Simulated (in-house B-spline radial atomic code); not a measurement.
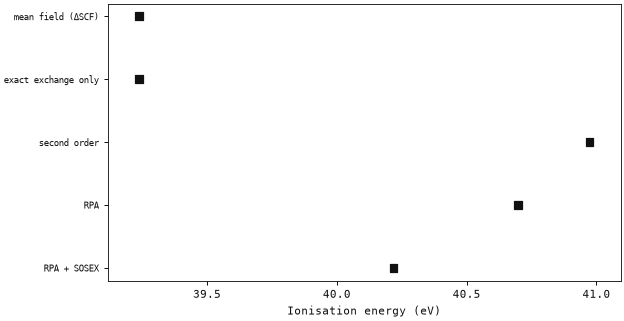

**Figure 1.** The ionisation energy of Mt³⁺ ([Rn] 5f¹⁴ 6d⁵ 7s → [Rn] 5f¹⁴ 6d⁵) across levels of theory. All-electron spherical atom, scalar X2C, Hartree-Fock start, no spin-orbit coupling, Breit or QED terms; computed with a B-spline radial code. Differences of total energies, each species on its own start, beside the G₀W₀ level. The values run from 39.24 eV (mean field (ΔSCF) and exact exchange only) to 40.97 eV (second order).

| Method | Ionisation energy (eV) |
| --- | --- |
| mean field (ΔSCF) | 39.24 |
| exact exchange only | 39.24 |
| second order | 40.97 |
| RPA | 40.70 |
| RPA + SOSEX | 40.22 |

**RPA and GW calculation, with input and output: Mt³⁺**

System: Mt³⁺, configuration [Rn] 5f14 6d5 7s1.
Method: RPA, second-order and SOSEX correlation energies and G0W0 (contour deformation) on a scalar-relativistic (spin-free one-electron X2C) mean field, all electrons, B-spline basis (in-house B-spline radial atomic code).

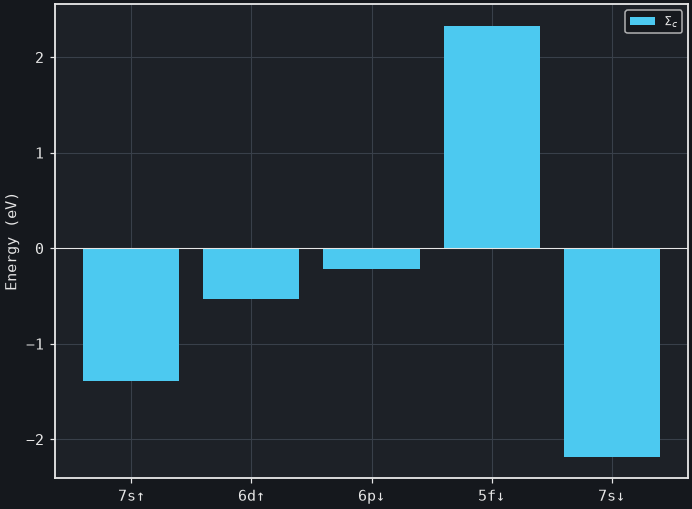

**Figure 2.** The G₀W₀ correction to each level (on Hartree–Fock the correlation self-energy alone) for Mt³⁺ ([Rn] 5f¹⁴ 6d⁵ 7s). The quasi-particle equation is solved at full frequency; levels of low quasi-particle weight Z are left out. Σ columns are in eV, and Σc holds an estimate for the angular momenta beyond the basis. G₀W₀ moves the highest occupied level, 7s↑, from −39.63 to −41.02 eV (renormalisation factor Z = 0.98). The empty level 7s↓ goes from −25.37 to −27.55 eV.

| Level | Mean field (eV) | Σc (eV) | Z | G₀W₀ (eV) |
| --- | --- | --- | --- | --- |
| 7s↑ | −39.63 | −1.39 | 0.98 | −41.02 |
| 6d↑ | −43.44 | −0.53 | 0.97 | −43.97 |
| 6p↓ | −90.70 | −0.22 | 0.95 | −90.93 |
| 5f↓ | −95.45 | 2.33 | 0.94 | −93.13 |
| 7s↓ | −25.37 | −2.19 | 0.97 | −27.55 |

These pictures come from the run below.

### The input
```
Z = 109
electrons = 106.0
configuration = [Rn] 5f14 6d5 7s1
hamiltonian = x2c
method = hf
lmax = 9
rms_radius = 6.019619753085271
spin_polarised = True
box_radius = 14.14
intervals = 67
ion_configuration = [Rn] 5f14 6d5
```

Launched within a batch (the task file carries these settings):
```bash
python <driver script> task.json out
```

The program writes its results to a structured record and prints no log; tables and figures of this report are taken from that record.

### Results in brief

- outcome: converged
- mean-field total energy: −43669.22659 hartree
- total energy with exact exchange alone: −43669.22659 hartree
- exact exchange energy: −664.20084 hartree
- RPA correlation, extrapolated in the angular momentum of the empty orbitals: −9.78751 hartree
- RPA correlation, as summed: −9.44847 hartree
- direct second-order term: −10.88938 hartree
- second-order exchange term: 2.65523 hartree
- SOSEX term: 2.54058 hartree
- hardware: 1 CPU thread, shared host
- wall time: 24 s

### Notes

To bear in mind: configuration taken from the isoelectronic series; spin-orbit coupling, Breit and QED terms are absent.
